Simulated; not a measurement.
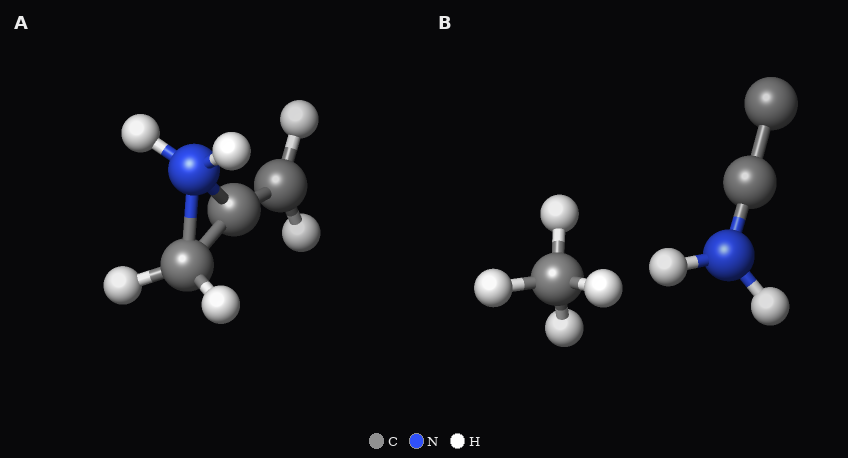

2 stationary structures of one formula. State: charge +1, singlet. Geometries: PBE0-D4/def2-TZVP. Electronic energies: PBE0-D4/def2-TZVPP, without zero-point energy. No frequency run is at hand to confirm each as a minimum. Each is one conformer, not always the lowest.

**Which is lowest in energy, and by how much?**

A is lowest; B lies 514.3 kJ/mol above it.

Give E(B) − E(A) in kJ/mol at these levels too: r2SCAN-D4/def2-TZVPP; PBE0-D4/def2-TZVPP; RHF-CCSD(T) (frozen core)/def2-TZVPP; PBE-D4/def2-TZVPP; PBE0-D4/def2-TZVP; ωB97M-V/def2-TZVPP; B3LYP-D4/def2-TZVPP.

```tsv
level	E(B) − E(A) (kJ/mol)
r2SCAN-D4/def2-TZVPP	+499.5
PBE0-D4/def2-TZVPP	+514.3
RHF-CCSD(T) (frozen core)/def2-TZVPP	+460.0
PBE-D4/def2-TZVPP	+494.6
PBE0-D4/def2-TZVP	+515.6
ωB97M-V/def2-TZVPP	+478.7
B3LYP-D4/def2-TZVPP	+469.1
```

Cost: 14 timed runs behind this (inputs of 10 atoms) took 2 to 87 s of wall time each (median 4.9 s), on 2 threads of Arm Neoverse V2. The hosts were shared with other jobs. The program was a development build.
